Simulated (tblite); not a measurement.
```xyz
18
charge 0, multiplicity 1
C    -2.6298   -0.9347   -0.1756
C    -1.2619   -1.1438   -0.1641
C    -0.4153   -0.0511    0.0279
C     1.0362   -0.2055    0.0515
C     1.9568    0.7950   -0.3727
C     3.2475    0.4071   -0.2503
S     3.3899   -1.1802    0.3983
C     1.6848   -1.3268    0.4869
C    -1.0118    1.1987    0.1976
C    -2.3926    1.2896    0.1669
N    -3.1917    0.2519   -0.0154
H    -3.3161   -1.7588   -0.3230
H    -0.8565   -2.1320   -0.3170
H     1.6589    1.7465   -0.7743
H     4.1338    0.9546   -0.5013
H     1.2581   -2.2246    0.8879
H    -0.4097    2.0778    0.3682
H    -2.8895    2.2427    0.2968
```

Describe the molecule in this file.

Formula C9H7NS. As SMILES it reads `c1cc(-c2ccsc2)ccn1`. Independent rings (smallest set): 1 of 5 members, 1 of 6 members, 2 of them aromatic. The point group is C1. Coordination: 9 C trigonal planar; 1 S bent; 1 N bent.

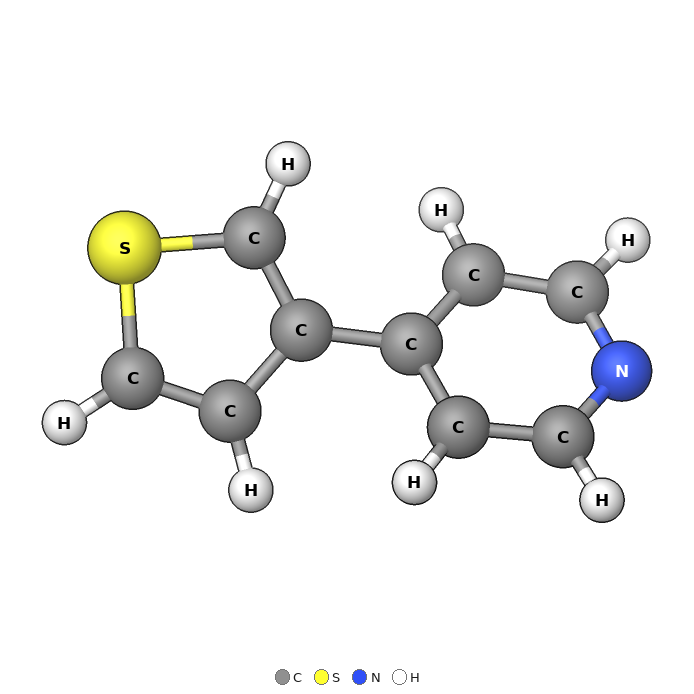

Figure made from data computed with tblite.

The GFN2-xTB harmonic vibrations run behind this (18 atoms in its input) took 1 s on 2 threads of AMD EPYC 7B13, with a peak memory of 0.18 GiB. The host was shared with other jobs.
